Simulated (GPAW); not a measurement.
**Dielectric function and optical constants of ZnSe (Stilleite)**

Wanted: where ZnSe (Stilleite) starts to absorb, how strongly, and its refractive index.

Main program and level: GPAW 26.7.0; DFT, LDA, plane-wave PAW (GPAW data sets), scalar-relativistic, RPA, optical limit.

### Step 1. The starting structure

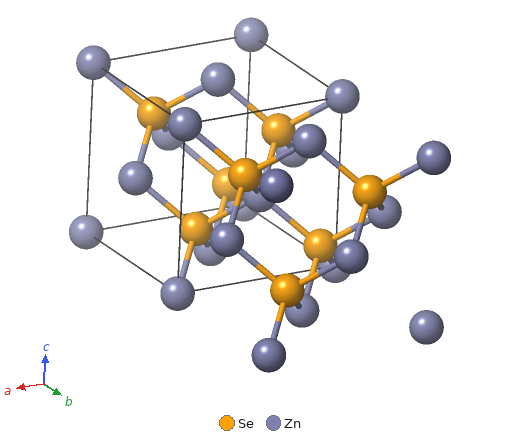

The cell as given, from a free direction (selenium orange, zinc blue). 1×2×1 cells are drawn. This picture shows the conventional cell, with its axes. Bonds to atoms that aren't drawn are left out. Some periodic images of atoms are drawn too.

Structure file:

```cif
data_structure
_symmetry_space_group_name_H-M 'P 1'
_symmetry_Int_Tables_number 1
_cell_length_a 4.0076
_cell_length_b 4.0076
_cell_length_c 4.0076
_cell_angle_alpha 60.000
_cell_angle_beta 60.000
_cell_angle_gamma 60.000
_cell_volume 45.51
loop_
_atom_site_label
_atom_site_type_symbol
_atom_site_fract_x
_atom_site_fract_y
_atom_site_fract_z
_atom_site_occupancy
Se1 Se 0.75000 0.75000 0.75000 1
Zn2 Zn 0.00000 0.00000 0.00000 1
```

### Step 2. Ground state

The self-consistent density comes first; it also tells whether there is a gap, which decides the occupations and the need for a Drude term.

This step: DFT, LDA, plane-wave PAW (GPAW data sets), scalar-relativistic, ground state (GPAW 26.7.0).

gs.py

```python
from ase import Atoms
from ase.dft.bandgap import bandgap
from gpaw import GPAW, PW, FermiDirac

atoms = Atoms(['Se', 'Zn'],
              cell=[[0.000000000000, 2.833800000000, 2.833800000000],
                    [2.833800000000, 0.000000000000, 2.833800000000],
                    [2.833800000000, 2.833800000000, 0.000000000000]],
              scaled_positions=[[0.750000000000, 0.750000000000, 0.750000000000],
                                [0.000000000000, 0.000000000000, 0.000000000000]],
              pbc=[True, True, True])
atoms.calc = GPAW(mode=PW(500), xc='LDA', kpts={'size': (7, 7, 7), 'gamma': True},
                  occupations=FermiDirac(0.05), maxiter=150, txt='gs.txt')
print('energy (eV)', atoms.get_potential_energy())
print('Fermi level (eV)', atoms.calc.get_fermi_level())
print('valence electrons', atoms.calc.get_number_of_electrons())
print('gap (eV)', bandgap(atoms.calc, output=None)[0])
print('direct gap (eV)', bandgap(atoms.calc, direct=True, output=None)[0])
atoms.calc.write('gs.gpw')
```

Run with:

```bash
OMP_NUM_THREADS=1 python gs.py
```

Numbers of over 12 decimals in the logs are rounded to 6 here.

What it wrote:

```text
__  _  _
 | _ |_)|_||  |
 |__||  | ||/\| - 26.7.0

Versions:
  Python: 3.12.14
  ASE:    3.29.0
  Numpy:  2.5.5
  Scipy:  1.18.1
  Libxc:  7.0.0

Input parameters:
  mode=PW(ecut=500.0),
  kpts=MonkhorstPack(size=(7, 7, 7), gamma=True),
  maxiter=150,
  occupations=Occupations(name='fermi-dirac', width=0.05, fixmagmom=False),
  xc=XC(name='LDA')

Diagonalizing LCAO Hamiltonian
Converting LCAO to pw mode

                    Se

       Zn

Atoms  # Å, Bohr magnetons
|   | symbol |        x |        y |        z |    initial magnetic moments |
| 0 |     Se | 4.250700 | 4.250700 | 4.250700 | ( 0.0000,  0.0000,  0.0000) |
| 1 |     Zn | 0.000000 | 0.000000 | 0.000000 | ( 0.0000,  0.0000,  0.0000) |

Unit cell  # Å
| periodic |        x |        y |        z |  lengths |    angles |
|      yes | 0.000000 | 2.833800 | 2.833800 | 4.007598 | 60.000000 |
|      yes | 2.833800 | 0.000000 | 2.833800 | 4.007598 | 60.000000 |
|      yes | 2.833800 | 2.833800 | 0.000000 | 4.007598 | 60.000000 |

Number of symmetries: 24
Symmetry operations  # r_c * U_cc + t_c -> r_c
|    | kind |            matrix            |
|  0 |  E   |  1, 0, 0,  0, 1, 0,  0, 0, 1 |
|  1 |  σ   |  1, 0, 0,  0, 0, 1,  0, 1, 0 |
|  2 |  σ   |  1, 0,-1,  0, 1,-1,  0, 0,-1 |
|  3 |  C3  |  1, 0,-1,  0, 0,-1,  0, 1,-1 |
|  4 |  C3  |  1,-1, 0,  0,-1, 1,  0,-1, 0 |
|  5 |  σ   |  1,-1, 0,  0,-1, 0,  0,-1, 1 |
|  6 |  σ   |  0, 1, 0,  1, 0, 0,  0, 0, 1 |
|  7 |  C3  |  0, 1, 0,  0, 0, 1,  1, 0, 0 |
|  8 |  C2  |  0, 1,-1,  1, 0,-1,  0, 0,-1 |
|  9 |  S4  |  0, 1,-1,  0, 0,-1,  1, 0,-1 |
| 10 |  C3  |  0, 0, 1,  1, 0, 0,  0, 1, 0 |
| 11 |  σ   |  0, 0, 1,  0, 1, 0,  1, 0, 0 |
| 12 |  S4  |  0, 0,-1,  1, 0,-1,  0, 1,-1 |
| 13 |  C3  |  0, 0,-1,  0, 1,-1,  1, 0,-1 |
| 14 |  S4  |  0,-1, 1,  1,-1, 0,  0,-1, 0 |
| 15 |  C2  |  0,-1, 1,  0,-1, 0,  1,-1, 0 |
| 16 |  C3  |  0,-1, 0,  1,-1, 0,  0,-1, 1 |
| 17 |  S4  |  0,-1, 0,  0,-1, 1,  1,-1, 0 |
| 18 |  S4  | -1, 1, 0, -1, 0, 1, -1, 0, 0 |
| 19 |  C3  | -1, 1, 0, -1, 0, 0, -1, 0, 1 |
| 20 |  C3  | -1, 0, 1, -1, 1, 0, -1, 0, 0 |
| 21 |  S4  | -1, 0, 1, -1, 0, 0, -1, 1, 0 |
| 22 |  σ   | -1, 0, 0, -1, 1, 0, -1, 0, 1 |
| 23 |  C2  | -1, 0, 0, -1, 0, 1, -1, 1, 0 |

BZ-sampling:
  Number of BZ points: 343
  Number of IBZ points: 20

  Monkhorst-Pack size: [7, 7, 7]
  Monkhorst-Pack shift: [0, 0, 0]

K-points  # in reciprocal-cell coordinates
|     |                                coordinates |     weight |
|   0 | (  0.00000000,   0.00000000,   0.00000000) | 0.00291545 |
|   1 | (  0.14285714,   0.14285714,   0.00000000) | 0.01749271 |
|   2 | (  0.14285714,   0.14285714,   0.14285714) | 0.02332362 |
|   3 | (  0.28571429,   0.14285714,   0.14285714) | 0.03498542 |
|   4 | (  0.28571429,   0.28571429,   0.00000000) | 0.01749271 |
|   5 | (  0.28571429,   0.28571429,   0.14285714) | 0.06997085 |
|   6 | (  0.28571429,   0.28571429,   0.28571429) | 0.02332362 |
|   7 | (  0.42857143,  -0.28571429,  -0.28571429) | 0.03498542 |
|   8 | (  0.42857143,   0.28571429,  -0.42857143) | 0.13994169 |
|   9 | (  0.42857143,   0.28571429,  -0.28571429) | 0.06997085 |
| ... |                                            |            |
|  19 | (  0.42857143,   0.42857143,   0.42857143) | 0.02332362 |

Plane wave coefficients: 1173
Cutoff: 500.0 eV

Spin-components: 1 (collinear spins)
Bands:           13
Projectors:      11
Spin-degeneracy: 2
Datatype:        complex128

Parallelization:
  kpt:    1
  domain: 1
  band:   1

Density:
  Valence electrons: 18.0
  Components: 1
  Grid points: [21 21 21]
  Charge: 0.0  # |e|

Potential:
  Grid points: [21 21 21]

species:
  Se:
    name:    Selenium
    id:
    Z:       34.0
    valence: 6
    core:    28
    charge:  0.0  # [|e|]
    compensation charges:
      type: gauss
      rc: 0.27  # [Å]
      lmax: 2
    cutoffs:
      filter: 1.77  # [Å]
      core: 2.67  # [Å]
    projectors
    | kind |    occ | energy [eV] | rcut [Å] |
    |   4s |  2.000 |     -17.472 |    0.847 |
    |   4p |  4.000 |      -6.656 |    1.005 |
    |    s |        |       9.739 |    0.847 |
    |    p |        |      20.555 |    1.005 |
    |    d |        |       0.000 |    0.847 |

    Using partial waves for Se as LCAO basis

  Zn:
    name:    Zinc
    id:
    Z:       30.0
    valence: 12
    core:    18
    charge:  0.0  # [|e|]
    compensation charges:
      type: gauss
      rc: 0.37  # [Å]
      lmax: 2
    cutoffs:
      filter: 2.14  # [Å]
      core: 2.28  # [Å]
    projectors
    | kind |    occ | energy [eV] | rcut [Å] |
    |   4s |  2.000 |      -6.218 |    1.286 |
    |   4p |  0.000 |      -1.230 |    1.270 |
    |   3d | 10.000 |     -10.426 |    1.180 |
    |    s |        |      20.994 |    1.286 |
    |    p |        |      25.981 |    1.270 |
    |    d |        |      16.786 |    1.180 |

    Using partial waves for Zn as LCAO basis

Reference energy: -114805.075344  # eV

eigensolver:
  PPCG
  Converge bands: occupied
  niter=2

density mixing:
  MSR1-Mixer
  Pratt-step length: 0.05
  Maximum mixing coefficient: 0.75
  Old densities: 10
  SVD Regularization: 0.005
  Good broyden scale: 1.0
  Trust region scale: 1.0
  Backstep threshold: 4.0
  History deletion threshold: 6.0
  Fourier metric: weight=20.0, sigma=0.015

occupation numbers:
  Fermi-Dirac:
    width: 0.0500  # eV

poisson solver:
  ecut: 4000.0  # eV

xc functional:
  name: None

convergence criteria:
- Maximum [total energy] change in last 3 cyles: 0.0005 eV / valence electron
- Maximum integral of absolute [dens]ity change: 0.0001 electrons / valence electron
- Maximum integral of absolute [eigenst]ate change: 4e-08 eV^2 / valence electron
maximum number of iterations: 150

SCF iterations
|iter     |      energy | eigst |  dens |
|iter:   1||   -7.683267 | +0.36 |       |
|iter:   2||   -7.632045 | -1.18 | -1.26 |
|iter:   3||   -7.441612 | -1.39 | -1.31 |
|iter:   4||   -7.437660 | -2.45 | -1.86 |
|iter:   5||   -7.437785c| -4.04 | -2.37 |
|iter:   6||   -7.437759c| -4.49 | -3.16 |
|iter:   7||   -7.437766c| -5.62 | -3.55 |
|iter:   8||   -7.437766c| -6.99 | -4.21c|
|iter:   9||   -7.437766c| -8.05c| -5.19c|

Converged in 9 steps
SCF loop duration: 6.087 s (0.676 s/step)
Energy contributions relative to reference atoms: (reference = -114805.075344)

Energy contributions:
  Kinetic:           9.844333
  Coulomb:          -8.412354
  Zero:             -0.040242
  External:          0.000000
  Xc:               -8.829504
  Entropy:          -0.000000
  Spinorbit:         0.000000
  ----------------------------
  Free energy:      -7.437766
  Extrapolated:     -7.437766

dipole moment: (-7.137800, -7.137800, -7.137800)  # |e|*Ang

Fermi level: 4.105
Eigenvalues  # (at kpt = [0.000, 0.000, 0.000])
| band index |      eig [eV] | occ [0-2] |
|          0 |        -9.756 |     2.000 |
|          1 |        -3.075 |     2.000 |
|          2 |        -3.075 |     2.000 |
|          3 |        -3.075 |     2.000 |
|          4 |        -2.716 |     2.000 |
|          5 |        -2.716 |     2.000 |
|          6 |         3.552 |     2.000 |
|          7 |         3.552 |     2.000 |
|          8 |         3.552 |     2.000 |
|          9 |         4.596 |     0.000 |
|         10 |         9.269 |     0.000 |
|         11 |         9.269 |     0.000 |
|         12 |         9.269 |     0.000 |

Gap: 1.044 eV
Transition (v -> c):
  (s=0, k=0, n=8, [0.00, 0.00, 0.00]) -> (s=0, k=0, n=9, [0.00, 0.00, 0.00])
No difference between direct/indirect transitions

--- standard output ---
energy (eV) -7.437766
Fermi level (eV) 4.104614
valence electrons 18.0
gap (eV) 1.044386
direct gap (eV) 1.044386
```

It took 7.9 s on 1 thread of Arm Neoverse V1, shared host; peak memory 0.13 GiB.

Read-outs, printed or worked out from the files:

```
energy                 : -7.438 eV
Fermi energy           : 4.105 eV
gap on the k-mesh      : 1.044 eV
direct gap on the mesh : 1.044 eV
electrons              : 18
```

There is a gap, 1.04 eV on this mesh (points off the mesh can give less), so no carriers' term is needed.

### Step 3. Bands for the response

At the fixed density, many empty bands are solved on the mesh of the response, since the spectrum sums over them.

This step: DFT, LDA, plane-wave PAW (GPAW data sets), scalar-relativistic, bands at fixed density (GPAW 26.7.0).

nscf.py

```python
from ase.dft.bandgap import bandgap
from gpaw import GPAW, FermiDirac

calc = GPAW('gs.gpw').fixed_density(kpts={'size': (12, 12, 12), 'gamma': True}, nbands=39, convergence={'bands': 33},
                                    occupations=FermiDirac(0.001), txt='nscf.txt')
print('gap (eV)', bandgap(calc, output=None)[0])
print('direct gap (eV)', bandgap(calc, direct=True, output=None)[0])
print('top band over the Fermi level (eV)', min(calc.get_eigenvalues(kpt=k)[32] for k in range(len(calc.get_ibz_k_points()))) - calc.get_fermi_level())
calc.write('full.gpw', mode='all')
```

Run with:

```bash
OMP_NUM_THREADS=1 python nscf.py
```

What it wrote:

```text
Diagonalizing LCAO Hamiltonian
Converting LCAO to pw mode
convergence criteria:
- Maximum integral of absolute [eigenst]ate change: 4e-08 eV^2 / valence electron
maximum number of iterations: 150

SCF iterations
|iter     |      energy | eigst |  dens |
|iter:   1||             | +3.55 |       |
|iter:   2||             | +2.31 |       |
|iter:   3||             | +1.42 |       |
|iter:   4||             | +0.71 |       |
|iter:   5||             | +0.38 |       |
|iter:   6||             | -0.06 |       |
|iter:   7||             | -0.37 |       |
|iter:   8||             | -0.81 |       |
|iter:   9||             | -1.18 |       |
|iter:  10||             | -1.64 |       |
|iter:  11||             | -2.01 |       |
|iter:  12||             | -2.44 |       |
|iter:  13||             | -2.77 |       |
|iter:  14||             | -3.19 |       |
|iter:  15||             | -3.51 |       |
|iter:  16||             | -3.92 |       |
[...]
|iter:  20||             | -5.24 |       |
|iter:  21||             | -5.51 |       |
|iter:  22||             | -5.79 |       |
|iter:  23||             | -6.02 |       |
|iter:  24||             | -6.32 |       |
|iter:  25||             | -6.58 |       |
|iter:  26||             | -6.98 |       |
|iter:  27||             | -7.18 |       |
|iter:  28||             | -7.53c|       |
SCF steps: 28
  __  _  _
 | _ |_)|_||  |
 |__||  | ||/\| - 26.7.0

Versions:
  Python: 3.12.14
  ASE:    3.29.0
  Numpy:  2.5.5
  Scipy:  1.18.1
  Libxc:  7.0.0

Input parameters:
  mode=PW(ecut=500.0),
  convergence={'bands': 33},
  gpts=array([21, 21, 21]),
  kpts=MonkhorstPack(size=(12, 12, 12), gamma=True),
  maxiter=150,
  nbands=39,
  occupations=Occupations(name='fermi-dirac', width=0.001, fixmagmom=False),
  parallel={},
  xc=XC(name='LDA')

--- standard output ---
gap (eV) 1.044386
direct gap (eV) 1.044386
top band over the Fermi level (eV) 29.862500
```

The job ended after 2.7 min (1 thread; peak memory 0.21 GiB).

[end of part 1 of 2]

[Machine, clock and banner lines and Python warnings are left out of the logs.]

[Logs are printed without paths, hosts, clocks, repeated set-up lines and the standing remarks that a program may print on its own settings, such as how far it seeks lower states.]

[Hosts, paths, dates, database ids (printed as entryN), source tags and the programs' standing remarks are cut or masked in the printed files.]
